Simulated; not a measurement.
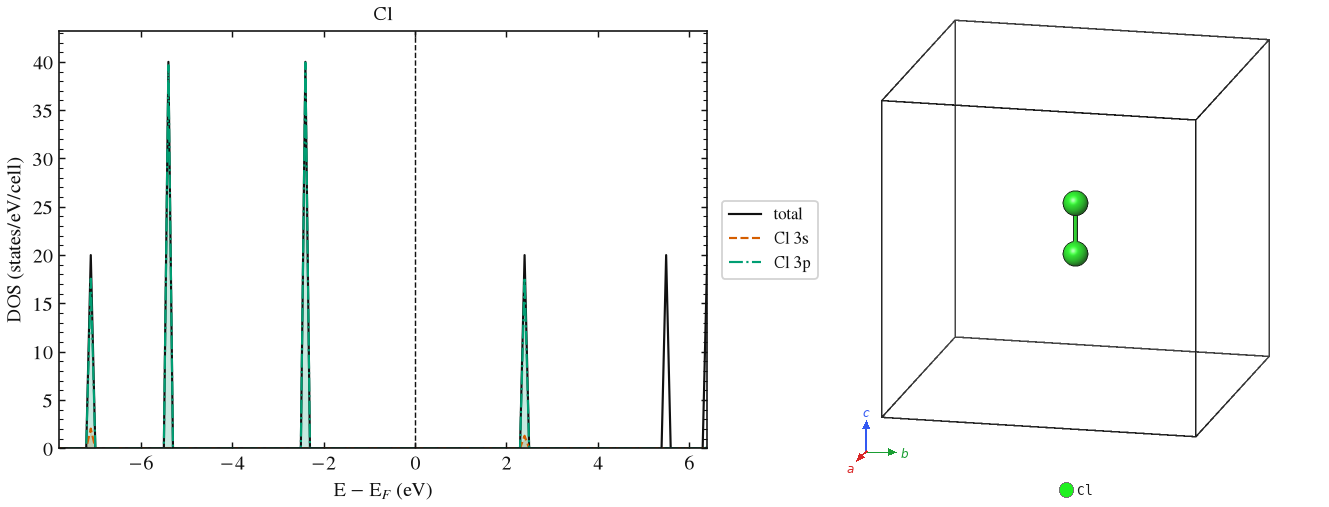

Density of states, beside the structure. Energies are counted from the Fermi level. The partial curves are projected on Löwdin-orthogonalised atomic shells; they sum to less than the total at higher energies, where shells without a projector contribute.

System: Cl (molecule), 2 atoms in the cell, molecule type; a = 12.00 Å, b = 12.20 Å, c = 12.40 Å, α = 90.00°, β = 90.00°, γ = 90.00°.

DFT HSE06, scalar-relativistic, plane waves, PAW, no spin polarisation, one k point, Γ, 600 eV cutoff, Gaussian smearing of 0.01 eV.

### Is there a gap at the Fermi level, and how wide?

There is a gap; over the k points computed it is 4.81 eV.

### Which states form the top of the valence band?

By projected weight, the top eV of the valence band is Cl 3p almost alone.

Cost: the HSE06 single point behind this (2 atoms in its input) took 15 s of wall time on 4 threads (processor not recorded). The program was a development build.
